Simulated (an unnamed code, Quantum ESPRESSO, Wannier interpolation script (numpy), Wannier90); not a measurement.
# honeycomb sheet of CdSe: intrinsic spin Hall effect

How well does honeycomb sheet of CdSe turn a charge current into a spin current?

Program: the unnamed code. Level of theory: PBE, plane waves, spinors with spin–orbit coupling; Wannier interpolation. Results are calculated unless marked as measured.

## Step 1: Starting point

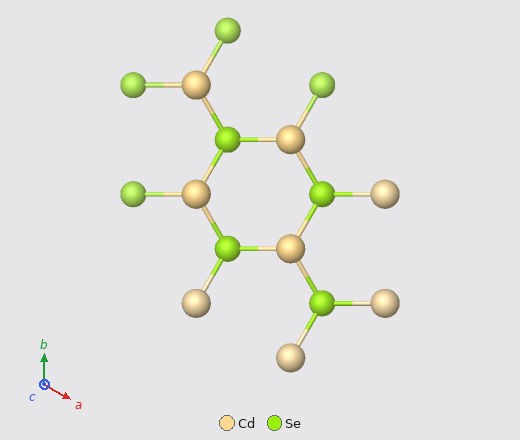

Start, viewed from above; cadmium orange, selenium green. 2×2×1 cells are drawn. Some periodic images of atoms are drawn too.

The cell holds 2 atoms: 1 Cd and 1 Se. Its edges and angles: a = 4.453 Å, b = 4.453 Å, c = 13.600 Å, α = 90.0°, β = 90.0°, γ = 120.0°. own sheet built from covalent radii, 13 A of vacuum; start for a relaxation. Vacuum lies along c.

 

## Step 2: Coarse relaxation

The built sheet is only a guess, so atoms and in-plane cell are relaxed first, cheaply: no spin–orbit coupling and a coarse mesh. The height of the cell is held.

The input, input.yaml:

```yaml
crystal:
  lattice:
    - [4.452954, 0.0, 0.0]
    - [-2.226477, 3.856371, 0.0]
    - [0.0, 0.0, 13.6]
  atoms:
    - { symbol: Cd, position: [0.33333333, 0.66666667, 0.52205882] }
    - { symbol: Se, position: [0.66666667, 0.33333333, 0.47794118] }
kpoints:
  mp_grid: { grid: [5, 5, 1] }
scf:
  occupations: { method: fermi_dirac, width: 0.05 }
  max_iter: 100
hamiltonian:
  xc: pbe
relax:
  adjacent_minimum: "off"
  f_tol: 0.05
  max_steps: 40
  cell: { fix: [c, alpha, beta] }
```

Launch:

```sh
> dft run input.yaml --threads 4 --pin off --max-ram 10240MiB --backend cpu --events-out ev --progress --plain --runs-dir out
```

Numbers of over 12 decimals in the logs are rounded to 6 here.

The program printed:

```text
Engine: dft, aarch64-unknown-linux-gnu
Pseudopotentials: kind: paw
Pseudopotential: Cd, paw, valence charge 20, recommended cutoff 420 eV (normal), Cd.paw
Pseudopotential: Se, paw, valence charge 16, recommended cutoff 420 eV (normal), Se.paw
Functional definition: PBE
  parameter kappa = 0.804
  parameter beta = 0.066725
  exchange = pbe_x(kappa = kappa, mu = beta*pi^2/3)
[...]
P = ⅓ Tr σ = 0.0070 GPa (0.070 kbar)
--- Relaxed structure (2 steps of the walk, 2 accepted, 1 SCFs on fresh bases) ---
  F+E_penalty+E_count = -13724.26835949 eV   max|allowed force component| = 1.281e-2 eV/Å   (the final SCF, on the basis selected at the relaxed cell)
  cell:  # Å, volume = 229.8280 Å³
    - [4.417399, 0, 0]
    - [-2.208700, 3.825580, 0]
    - [0, 0, 13.6]
  atoms:
    - { symbol: Cd, position: [0.333333, 0.666667, 0.514473] }
    - { symbol: Se, position: [0.666667, 0.333333, 0.485527] }
[key lines of the parts left out:]
SCF converged after 6 iterations
Free energy (F): -13724.268359 eV
Fermi energy:    -1.855393 eV
```

The job ended after 1.8 s (4 threads of Arm Neoverse V2, shared host; peak memory 0.46 GiB).

Step by step:

```csv
step,energy less that of the first step (eV),largest force component (eV/Å),pressure (GPa),volume (Å³)
1,0.0000,0.3142,-0.50,233.54
2,-0.0384,0.0128,0.01,229.83
3*,-0.0382,0.0128,0.01,229.83
```

Relaxation steps marked * repeat the geometry before them on a plane-wave basis chosen anew for their cell, so energy and pressure can jump there.

The run keeps the 6 symmetry operations that it works with, so distortions that break them were not tested.

```csv
cell as run,before,after,change
a (Å),4.453,4.417,-0.8 %
b (Å),4.453,4.417,-0.8 %
```

The atoms that moved most (Å, along periodic axes as changes of fractional coordinates times the final cell, across vacuum about the mean position):

```csv
atom,dx,dy,dz,length
Cd1,0.000,0.000,-0.103,0.103
Se2,0.000,0.000,0.103,0.103
```

The relaxed structure:

```cif
data_structure
_symmetry_space_group_name_H-M 'P 1'
_symmetry_Int_Tables_number 1
_cell_length_a 4.4174
_cell_length_b 4.4174
_cell_length_c 13.6000
_cell_angle_alpha 90.000
_cell_angle_beta 90.000
_cell_angle_gamma 120.000
_cell_volume 229.83
loop_
_atom_site_label
_atom_site_type_symbol
_atom_site_fract_x
_atom_site_fract_y
_atom_site_fract_z
_atom_site_occupancy
Cd1 Cd 0.33333 0.66667 0.51447 1
Se2 Se 0.66667 0.33333 0.48553 1
```

## Step 3: Relaxation

A finer mesh and a tighter force limit carry the relaxation on; a new start also renews the basis for the changed cell.

The input, input.yaml:

```yaml
crystal:
  lattice:
    - [4.4173994955, 0.0, 0.0]
    - [-2.2086997477, 3.8255801817, 0.0]
    - [0.0, 0.0, 13.6]
  atoms:
    - { symbol: Cd, position: [0.3333333333, 0.6666666667, 0.5144725072] }
    - { symbol: Se, position: [0.6666666667, 0.3333333333, 0.4855274928] }
kpoints:
  mp_grid: { grid: [6, 6, 1] }
scf:
  occupations: { method: fermi_dirac, width: 0.05 }
  max_iter: 100
hamiltonian:
  xc: pbe
relax:
  adjacent_minimum: "off"
  f_tol: 0.01
  max_steps: 60
  cell: { fix: [c, alpha, beta] }
```

The program printed:

```text
[...]
Crystal: 2 atoms, lattice volume = 229.828 Å³
Basis set: ecut = 420 eV, 4491 PW (Γ), exchange–correlation on 60×60×192 points (8 copies of the dense FFT grid, shifted against one another)
Bands: 22, of which v1, the nominal top of the filled ones, is band 18 counted from 1 (17 counted from 0)
Symmetry: 6 space group operations
[...]
k-points: 7 of 36 (time reversal used)
[...]
-0.000000      -0.000367       0.000000
       -0.000000       0.000000      -0.002553
  P = ⅓ Tr σ = -0.0011 GPa (-0.011 kbar)
--- Relaxed structure (3 steps of the walk, 3 accepted, 1 SCFs on fresh bases) ---
[...]
cell:  # Å, volume = 230.5149 Å³
    - [4.423996, -2.8910682279594007e-11, 0]
    - [-2.211998, 3.831293, 0]
    - [0, 0, 13.6]
  atoms:
    - { symbol: Cd, position: [0.333333, 0.666667, 0.513122] }
    - { symbol: Se, position: [0.666667, 0.333333, 0.486878] }
[key lines of the parts left out:]
SCF converged after 7 iterations
Free energy (F): -13724.276828 eV
Fermi energy:    -1.902609 eV
```

It took 2.5 s on 4 threads; peak memory 0.46 GiB.

The steps of the relaxation:

```csv
step,energy less that of the first step (eV),largest force component (eV/Å),pressure (GPa),volume (Å³)
1,0.0000,0.0198,0.00,229.83
2,-0.0002,0.0113,0.00,230.07
3,-0.0004,0.0014,0.00,230.51
4*,-0.0004,0.0014,0.00,230.51
```

Relaxation steps marked * repeat the geometry before them on a plane-wave basis chosen anew for their cell, so energy and pressure can jump there.

The run keeps the 6 symmetry operations that it works with, so distortions that break them were not tested.

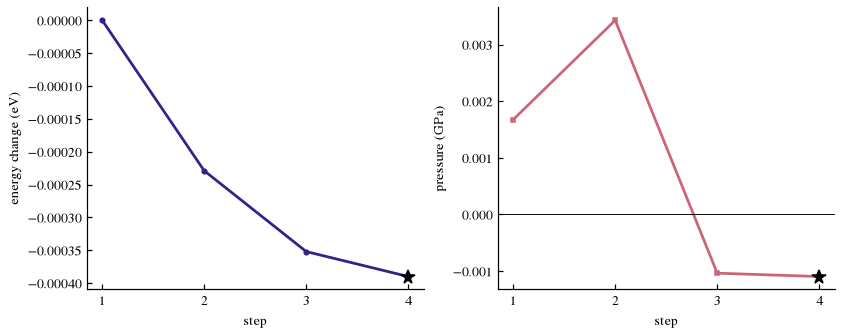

Energy and pressure along the relaxation. Stars mark steps on a basis chosen anew.

```csv
cell as run,before,after,change
a (Å),4.417,4.424,+0.1 %
b (Å),4.417,4.424,+0.1 %
```

The atoms that moved most (Å, along periodic axes as changes of fractional coordinates times the final cell, across vacuum about the mean position):

```csv
atom,dx,dy,dz,length
Cd1,0.000,0.000,-0.018,0.018
Se2,0.000,0.000,0.018,0.018
```

Final coordinates:

```
Cd Se
1.0
     4.42400    0.00000    0.00000
    -2.21200    3.83129    0.00000
     0.00000    0.00000   13.60000
Cd Se
1 1
Cartesian
  0.0000 2.5542 6.9785
  2.2120 1.2771 6.6215
```

The relaxations use PAW potentials, the runs below norm-conserving ones.

## Step 4: SCF on spinors

A spin Hall current needs spin–orbit coupling here, so the states are spinors from the start. The run fixes the density and the energy scale for the windows of the Wannier step. A path through the zone is solved too, as a test for the model.

The input, input.yaml:

```yaml
crystal:
  lattice:
    - [4.4239961495, 0.0, 0.0]
    - [-2.2119980747, 3.8312930517, 0.0]
    - [0.0, 0.0, 13.6]
  atoms:
    - { symbol: Cd, position: [0.3333333333, 0.6666666667, 0.5131220933] }
    - { symbol: Se, position: [0.6666666667, 0.3333333333, 0.4868779067] }
kpoints:
  mp_grid: { grid: [6, 6, 1] }
  band_path:
    path:
      - [0.0, 0.0, 0.0]
      - [0.5, 0.0, 0.0]
      - [0.3333333333, 0.3333333333, 0.0]
      - [0.0, 0.0, 0.0]
    npoints: 15
scf:
  occupations: { method: fermi_dirac, width: 0.05 }
  n_extra_bands: 4
  max_iter: 120
hamiltonian:
  xc: pbe
  pseudopotentials: { kind: nc_fr }
magnetization:
  noncollinear: true
  spin_orbit: true
basis:
  ecutwfc: 1110.0
output:
  write_bands: true
  eigenvalues: true
checkpoint:
  write: ck
```

The program printed:

```text
Warning: basis.ecutwfc = 1110 eV is below the records' recommended 1387.780699 eV, and the density's cutoff is lower with it unless basis.ecutrho_ratio is high enough to keep the records' density cutoff: compare with a run at a higher cutoff
[...]
non-collinear run that drives no moment, with spin-orbit: no starting moment large enough to seed its density (crystal.atoms[].spin), no starting occupations that ask for one, no magnetisation constraint and no magnetic field, so the semilocal B_xc is pinned to zero
Crystal: 2 atoms, lattice volume = 230.515 Å³
Basis set: ecut = 1110 eV, 19249 PW (Γ)
Bands: 40, of which v1, the nominal top of the filled ones, is band 36 counted from 1 (35 counted from 0)
Symmetry: 6 space group operations + 6 with time reversal
[...]
k-points: 7 of 36 (time reversal used)
Projection manifold: j_resolved (fully-relativistic pseudo-atomic orbitals)
[...]
SCF iter   1: F=—  HF=-8069.978370 eV  |F-HF|=—  |Δ(HF+E_count)|=         —  Δρ=1.82e-2  dr2=1.88e0  dr2_m=0.00e0 (ungated)  ethr=3.10e-3  |M|=0.00e0 ∫|m|=0.00e0 μB  |m|>n=0.0e0 m-floor=0.0e0 τ_xc=0.0e0  β_m=0.30  ⟨swp⟩=12.7  Hψ=1631  notcnv=0
[...]
spin=Noncollinear: Resta preconditioning applied to the charge; magnetization (m_x, m_y, m_z) channels mix plain (no charge-response kernel on spin).
SCF iter   2: F=—  HF=-8069.524032 eV  |F-HF|=—  |Δ(HF+E_count)|=   4.54e-1  Δρ=1.03e-2  dr2=4.81e-1  dr2_m=0.00e0 (ungated)  ethr=3.10e-3  |M|=0.00e0 ∫|m|=0.00e0 μB  |m|>n=0.0e0 m-floor=0.0e0 τ_xc=0.0e0  β_m=0.45  ⟨swp⟩=3.0  Hψ=428  notcnv=0
[...]
SCF iter   8: F=-8069.394705 eV  HF=-8069.394705 eV  |F-HF|=2.26e-8  |Δ(HF+E_count)|=   6.55e-7  Δρ=4.95e-6  dr2=4.65e-8  dr2_m=0.00e0 (ungated)  ethr=2.78e-10  |M|=0.00e0 ∫|m|=0.00e0 μB  |m|>n=0.0e0 m-floor=0.0e0 τ_xc=0.0e0  ⟨swp⟩=4.7  Hψ=1111  notcnv=0
SCF 1 converged in 8 iterations: F = -8069.394705 eV  dr2 = 4.65e-8
NSCF: frozen V_eff on 46 k-points
SCF converged after 8 iterations
Magnetization: |M| = 0.0000 μB,  M = (+0.0000, +0.0000, +0.0000) μB
Absolute magnetization: 0.0000 μB (∫|m|)
  site 0: m = (+0.0000, +0.0000, +0.0000) μB, |m| = 0.0000 μB  (R = 1.06 Å)
  site 1: m = (+0.0000, +0.0000, +0.0000) μB, |m| = 0.0000 μB  (R = 1.06 Å)
Free energy (F): -8069.394705 eV
[...]
Internal energy: -8069.394704 eV  (E = F + TS)
E sigma→0 (E₀):  -8069.394704 eV
Entropy (-TS):   -0.000001 eV (-0.000 meV/atom)
Fermi energy:    -1.797987 eV
[...]
--- Band table (eV; the first three rows and the last of 7) ---
  k-point 0: bands = [... 32 lower, -2.5859, -2.5859, -2.3691, -2.3691, -1.2305, -1.2305, 2.2207, 2.2207]
  k-point 1: bands = [... 32 lower, -3.4029, -3.2781, -2.8064, -2.7981, -0.0772, -0.0082, 2.3385, 2.3789]
  k-point 2: bands = [... 32 lower, -3.4108, -3.3996, -2.9665, -2.9435, 0.6700, 0.7273, 2.0568, 2.0772]
  k-point 6: bands = [... 32 lower, -4.7314, -4.6436, -2.5734, -2.5535, 1.3818, 1.4370, 3.1489, 3.2757]
```

Wall time 46 s (4 threads); peak memory 2.8 GiB.

In the SCF lines HF is the Harris–Foulkes energy and dr2 the Hartree energy of the density residual, in eV; the loop may stop once dr2 is under the threshold and the program's other checks hold. Hψ counts applications of the Hamiltonian.

This step gave:

| Item | Value |
| --- | --- |
| Fermi energy | -1.798 eV |
| gap, the smaller of mesh and path | 1.138 eV |

The run, held to time reversal, converged; its Fermi energy lies at -1.80 eV on this program's zero.

The cutoff lies under the one recommended for these potentials, to save time; total energies need not be converged at it.

## Step 5: Topological invariants

The run restarts from the converged density, follows the filled states over planes of the zone, and reads parities where the symmetry of the state allows it.

input.yaml, the sections that differ from step 4:

```yaml
kpoints:
  mp_grid: { grid: [6, 6, 1] }
checkpoint:
  read: ck
output:
  topological_invariants: true
# crystal, scf, hamiltonian, magnetization, basis: as in step 4
```

The program printed:

```text
[...]
Crystal: 2 atoms, lattice volume = 230.515 Å³
Basis set: ecut = 1110 eV, 19249 PW (Γ)
Bands: 40, of which v1, the nominal top of the filled ones, is band 36 counted from 1 (35 counted from 0)
Symmetry: 6 space group operations + 6 with time reversal
[...]
k-points: 7 of 36 (time reversal used)
[...]
--- Topological invariants of the lowest 36 bands, as many as the electrons (of this functional, at the state reached) ---
  two sampled axes: the sheet's index is ν = 0
  bands 36 and 37 are separated throughout the plane, as estimated from the states at the SCF's k-points
  smallest direct gap kept (no minimum is searched for): 1.1386 eV, known to 3.6e-4 eV, at k = (0.0000, 0.0000, 0.0000) in reciprocal vectors
  plane       ν
  k3 = 0      0
[key lines of the parts left out:]
Converged-ψ floor refinement (derivative, response, wavefunction or occupation consumer): ⟨swp⟩=8.7  Hψ=2181  notcnv=0
SCF converged after 3 iterations
Magnetization: |M| = 0.0000 μB,  M = (+0.0000, +0.0000, +0.0000) μB
Free energy (F): -8069.394705 eV
Fermi energy:    -1.797888 eV
```

The job ended after 33 s (4 threads; peak memory 2.4 GiB).

Planes of the zone:

```csv
normal,place,result
b3,centre,ν = 0
```

The Z₂ index is 0: no edge states are protected by time reversal.

[end of part 1 of 2]

[Logs and program files are shortened in this print: banners, set-up blocks, solver, clock and traceback lines can be left out without a mark of their own.]

[Logs are printed without paths, hosts, clocks, repeated set-up lines and the standing remarks that a program may print on its own settings, such as how far it seeks lower states.]

[Hosts, paths, dates, database ids (printed as entryN), source tags and the programs' standing remarks are cut or masked in the printed files.]

[Where a cell is said to come from a database of computed structures, the database is the Materials Project.]

[Lattice constants of own cells that a recipe calls measured were typed without a cited source.]

[This study's Quantum ESPRESSO runs used version 7.5.]
